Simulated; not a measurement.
# Bond angles in amorphous Al₂O₃

Amorphous Al₂O₃ at 3.08 g/cm³. 120 atoms were melted at 4000 K with the pair potential of Pedone and co-workers (2006) and cooled to 300 K at 60 K/ps. After that cell and atoms were relaxed with PBE.

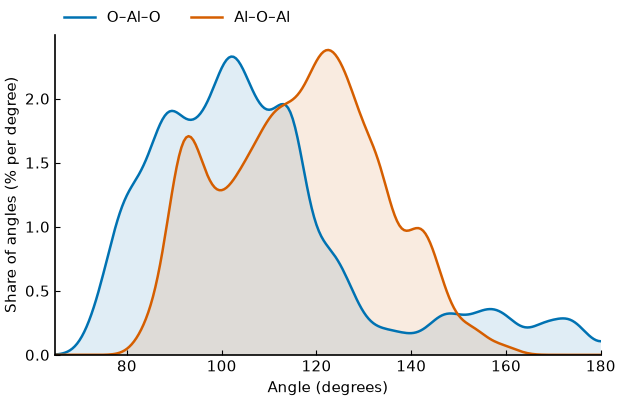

The O–Al–O angles average 107.2° with a standard deviation of 22.5°; 26 of the 48 Al atoms have four neighbours, 18 five and 4 six, counted to 2.4 Å. The Al–O–Al angles average 116.6° with a standard deviation of 16.5°. The curves are smoothed by 3°.

Unless a measurement is named, the values are calculated.

Run time: 52 s on 8 threads of Intel Xeon at 2.70GHz, shared host (cell relaxation, PBE, Al2O3, 120 atoms, k-mesh 1×1×1, cutoff 420 eV).
